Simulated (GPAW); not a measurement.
## Run report: AlNH$_{2}$ClF, property calculation (part 1 of 2)

AlNH$_{2}$ClF, computed with PBE/dzp, RKS, scalar-relativistic datasets (GPAW 26.7.0).

The geometry comes from this level: PBE0-D4/def2-TZVP.

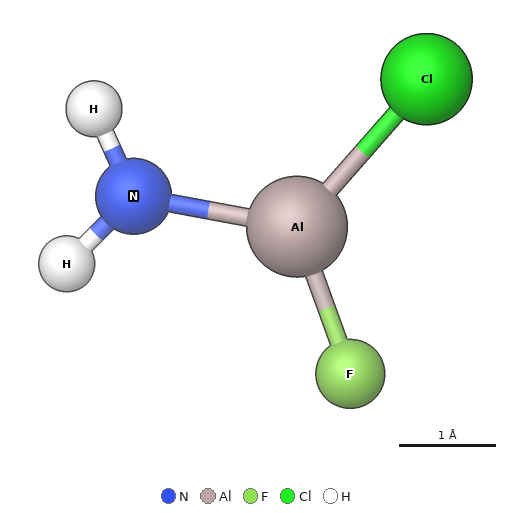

The input geometry (ball-and-stick view, seen on its broad side). Sticks mark near contacts. Bond lengths as drawn: Al–Cl 2.08 Å, Al–F 1.64 Å, Al–N 1.75 Å and H–N 1.01 Å.

**Input file (run.py)**
```python
import numpy as np
from ase.io import read
from ase.units import Debye
from gpaw import GPAW

# Structure
system = read('gs.xyz')
system.center(vacuum=4.5)

# GPAW settings
gpaw_calc = GPAW(mode='lcao', maxiter=150, xc='PBE', basis='dzp', h=0.18, txt='-')
system.calc = gpaw_calc

energy = system.get_potential_energy()
print(f'Energy                  {energy:.5f} eV')
forces = system.get_forces()
print('Forces (eV/Ang)')
for symbol, f in zip(system.symbols, forces):
    print(f'{symbol:2} {f[0]:9.4f} {f[1]:9.4f} {f[2]:9.4f}')
dipole = system.get_dipole_moment() / Debye
print(f'Dipole                  {np.linalg.norm(dipole):.3f} D')
homo, lumo = gpaw_calc.get_homo_lumo()
print(f'HOMO: {homo:.3f} eV')
print(f'LUMO = {lumo:.3f} eV')
print(f'Gap: {lumo - homo:.3f} eV')
```

**File gs.xyz**
```
6

N     -0.112300     0.982600    -0.025800
Al     0.152500    -0.739100     0.092300
F      1.041800    -1.345500     1.331100
Cl    -0.641100    -2.049400    -1.313600
H      0.246300     1.661500     0.624800
H     -0.645100     1.426000    -0.754900
```

Run as:
```bash
python3 run.py
```

**The program's output**
```
__  _  _
 | _ |_)|_||  |
 |__||  | ||/\| - 26.7.0

units:  Angstrom and eV
cores:  1
OpenMP: False

Versions:
  Python: 3.12.14
  ASE:    3.29.0
  Numpy:  2.5.5
  Scipy:  1.18.1
  Libxc:  7.0.0

        _gpaw.cpython-312-x86_64-linux-gnu.so

Input parameters:
  mode=LCAO(),
  basis={'default': 'dzp'},
  h=0.18,
  maxiter=150,
  xc=XC(name='PBE')
         .-------------------------.
        /|                         |
       / |                         |
      /  |                         |
     /   |                         |
    /    |                         |
   /     |                         |
  /      |                         |
 *       |                         |
 |       |         H               |
 |       |        NF               |
 |       |       HAl               |
 |       |                         |
 |       |                         |
 |       .-----Cl------------------.
 |      /                         /
 |     /                         /
 |    /                         /
 |   /                         /
 |  /                         /
 | /                         /
 |/                         /
 *-------------------------*

Atoms  # Å, Bohr magnetons
|   | symbol |        x |        y |        z |    initial magnetic moments |
|---|--------|----------|----------|----------|-----------------------------|
| 0 |      N | 5.032800 | 7.532000 | 5.787800 | ( 0.0000,  0.0000,  0.0000) |
| 1 |     Al | 5.297600 | 5.810300 | 5.905900 | ( 0.0000,  0.0000,  0.0000) |
| 2 |      F | 6.186900 | 5.203900 | 7.144700 | ( 0.0000,  0.0000,  0.0000) |
| 3 |     Cl | 4.504000 | 4.500000 | 4.500000 | ( 0.0000,  0.0000,  0.0000) |
| 4 |      H | 5.391400 | 8.210900 | 6.438400 | ( 0.0000,  0.0000,  0.0000) |
| 5 |      H | 4.500000 | 7.975400 | 5.058700 | ( 0.0000,  0.0000,  0.0000) |

Unit cell  # Å
| periodic |         x |         y |         z |   lengths |    angles |
|----------|-----------|-----------|-----------|-----------|-----------|
|       no | 10.686900 |  0.000000 |  0.000000 | 10.686900 | 90.000000 |
|       no |  0.000000 | 12.710900 |  0.000000 | 12.710900 | 90.000000 |
|       no |  0.000000 |  0.000000 | 11.644700 | 11.644700 | 90.000000 |

Number of symmetries: 1
Symmetry operations  # r_c * U_cc + t_c -> r_c
|   | kind |            matrix            |
|---|------|------------------------------|
| 0 |  E   |  1, 0, 0,  0, 1, 0,  0, 0, 1 |

BZ-sampling:
  Number of BZ points: 1
  Number of IBZ points: 1

  Monkhorst-Pack size: [1, 1, 1]
  Monkhorst-Pack shift: [0, 0, 0]

K-points  # in reciprocal-cell coordinates
|   |                                coordinates |     weight |
|---|--------------------------------------------|------------|
| 0 | (  0.00000000,   0.00000000,   0.00000000) | 1.00000000 |

basis functions: 62
Spin-components: 1 (collinear spins)
Bands:           18
Projectors:      26
Spin-degeneracy: 2
Datatype:        <class 'float'>

  Storage: CPU
  Wave functions: 8_928 bytes (8_928 per core)

Parallelization:
  kpt:    1
  domain: 1
  band:   1

Density:
  Valence electrons: 24.0
  Components: 1
  Grid points: [60 72 64]
  Charge: 0.0  # |e|

Potential:
  Grid points: [60 72 64]

species:
  N:
    name:    Nitrogen
    Z:       7.0
    valence: 5
    core:    2
    charge:  0.0  # [|e|]
    file:    N.PBE.gz
    compensation charges:
      type: gauss
      rc: 0.18  # [Å]
      lmax: 2
    cutoffs:
      filter: 1.11  # [Å]
      core: 0.96  # [Å]
    projectors
    | kind |    occ | energy [eV] | rcut [Å] |
    |------|--------|-------------|----------|
    |   2s |  2.000 |     -18.583 |    0.603 |
    |   2p |  3.000 |      -7.089 |    0.529 |
    |    s |        |       8.629 |    0.603 |
    |    p |        |      20.123 |    0.529 |
    |    d |        |       0.000 |    0.577 |

    LCAO basis set for N:
      Name: dzp
      File: N.dzp.basis.gz
      Number of radial functions: 5
      Number of spherical harmonics: 13
        l=0, rc=4.8594 Bohr: 2s-sz confined orbital
        l=1, rc=6.0625 Bohr: 2p-sz confined orbital
        l=0, rc=2.6094 Bohr: 2s-dz split-valence wave
        l=1, rc=3.2656 Bohr: 2p-dz split-valence wave
        l=2, rc=6.0625 Bohr: d-type Gaussian polarization
      Number of RI-basis functions 0

  Al:
    name:    Aluminium
    Z:       13.0
    valence: 3
    core:    10
    charge:  0.0  # [|e|]
    file:    Al.PBE.gz
    compensation charges:
      type: gauss
      rc: 0.34  # [Å]
      lmax: 2
    cutoffs:
      filter: 1.91  # [Å]
      core: 2.36  # [Å]
    projectors
    | kind |    occ | energy [eV] | rcut [Å] |
    |------|--------|-------------|----------|
    |   3s |  2.000 |      -7.753 |    1.085 |
    |   3p |  1.000 |      -2.712 |    1.085 |
    |    s |        |      19.459 |    1.085 |
    |    p |        |      24.499 |    1.085 |
    |    d |        |       0.000 |    1.085 |

    LCAO basis set for Al:
      Name: dzp
      File: Al.dzp.basis.gz
      Number of radial functions: 5
      Number of spherical harmonics: 13
        l=0, rc=7.8750 Bohr: 3s-sz confined orbital
        l=1, rc=10.4219 Bohr: 3p-sz confined orbital
        l=0, rc=4.6094 Bohr: 3s-dz split-valence wave
        l=1, rc=6.2812 Bohr: 3p-dz split-valence wave
        l=2, rc=10.4219 Bohr: d-type Gaussian polarization
      Number of RI-basis functions 0

  F:
    name:    Fluorine
    Z:       9.0
    valence: 7
    core:    2
    charge:  0.0  # [|e|]
    file:    F.PBE.gz
    compensation charges:
      type: gauss
      rc: 0.20  # [Å]
      lmax: 2
    cutoffs:
      filter: 1.14  # [Å]
      core: 0.74  # [Å]
    projectors
    | kind |    occ | energy [eV] | rcut [Å] |
    |------|--------|-------------|----------|
    |   2s |  2.000 |     -29.898 |    0.635 |
    |   2p |  5.000 |     -11.110 |    0.635 |
    |    s |        |      -2.687 |    0.635 |
    |    p |        |      16.102 |    0.635 |
    |    d |        |       0.000 |    0.635 |

    LCAO basis set for F:
      Name: dzp
      File: F.dzp.basis.gz
      Number of radial functions: 5
      Number of spherical harmonics: 13
        l=0, rc=3.8594 Bohr: 2s-sz confined orbital
        l=1, rc=4.8750 Bohr: 2p-sz confined orbital
        l=0, rc=2.0156 Bohr: 2s-dz split-valence wave
        l=1, rc=2.6094 Bohr: 2p-dz split-valence wave
        l=2, rc=4.8750 Bohr: d-type Gaussian polarization
      Number of RI-basis functions 0

  Cl:
    name:    Chlorine
    Z:       17.0
    valence: 7
    core:    10
    charge:  0.0  # [|e|]
    file:    Cl.PBE.gz
    compensation charges:
      type: gauss
      rc: 0.25  # [Å]
      lmax: 2
    cutoffs:
      filter: 1.40  # [Å]
      core: 1.49  # [Å]
    projectors
    | kind |    occ | energy [eV] | rcut [Å] |
    |------|--------|-------------|----------|
    |   3s |  2.000 |     -20.689 |    0.794 |
    |   3p |  5.000 |      -8.594 |    0.794 |
    |    s |        |       6.523 |    0.794 |
    |    p |        |      18.617 |    0.794 |
    |    d |        |       0.000 |    0.794 |

    LCAO basis set for Cl:
      Name: dzp
      File: Cl.dzp.basis.gz
      Number of radial functions: 5
      Number of spherical harmonics: 13
        l=0, rc=5.1719 Bohr: 3s-sz confined orbital
        l=1, rc=6.2656 Bohr: 3p-sz confined orbital
        l=0, rc=2.8281 Bohr: 3s-dz split-valence wave
        l=1, rc=3.5156 Bohr: 3p-dz split-valence wave
        l=2, rc=6.2656 Bohr: d-type Gaussian polarization
      Number of RI-basis functions 0

  H:
    name:    Hydrogen
    Z:       1.0
    valence: 1
    core:    0
    charge:  0.0  # [|e|]
    file:    H.PBE.gz
    compensation charges:
      type: gauss
      rc: 0.15  # [Å]
      lmax: 2
    cutoffs:
      filter: 0.85  # [Å]
      core: 0.53  # [Å]
    projectors
    | kind |    occ | energy [eV] | rcut [Å] |
    |------|--------|-------------|----------|
    |   1s |  1.000 |      -6.494 |    0.476 |
    |    s |        |      20.717 |    0.476 |
    |    p |        |       0.000 |    0.476 |

    LCAO basis set for H:
      Name: dzp
      File: H.dzp.basis.gz
      Number of radial functions: 3
      Number of spherical harmonics: 5
        l=0, rc=6.4219 Bohr: 1s-sz confined orbital
        l=0, rc=3.6094 Bohr: 1s-dz split-valence wave
        l=1, rc=6.4219 Bohr: p-type Gaussian polarization
      Number of RI-basis functions 0

Reference energy: -23379.155275  # eV

eigensolver:
  <gpaw.new.lcao.eigensolver.LCAOEigensolver object at 0x77df9d078b00>
density mixing:
  MSR1-Mixer
  Pratt-step length: 0.05
  Maximum mixing coefficient: 0.75
  Old densities: 10
  SVD Regularization: 0.005
  Good broyden scale: 1.0
  Trust region scale: 1.0
  Backstep threshold: 4.0
  History deletion threshold: 6.0
  Fourier metric: weight=20.0, sigma=0.015

occupation numbers:
  # Zero width

FastPoissonSolver using
    Stencil: 6*3+1=19 point O(h^6) finite-difference Laplacian
    FFT axes: []
    FST axes: [np.int64(0), np.int64(2), np.int64(1)]

xc functional:
  name: PBE with 2 nearest neighbor stencil
interpolation: tri-quintic # 5. degree polynomial

         .-------------------------.
        /|                         |
       / |                         |
      /  |                         |
     /   |                         |
    /    |                         |
   /     |                         |
  /      |                         |
 *       |                         |
 |       |         H               |
 |       |        NF               |
 |       |       HAl               |
 |       |                         |
 |       |                         |
 |       .-----Cl------------------.
 |      /                         /
 |     /                         /
 |    /                         /
 |   /                         /
 |  /                         /
 | /                         /
 |/                         /
 *-------------------------*
```

Cost: the GPAW run behind this (6 atoms in its input) took 11 s of wall time on one thread of Intel Xeon 6975P-C (Granite Rapids). The host was shared, so the time is rough.
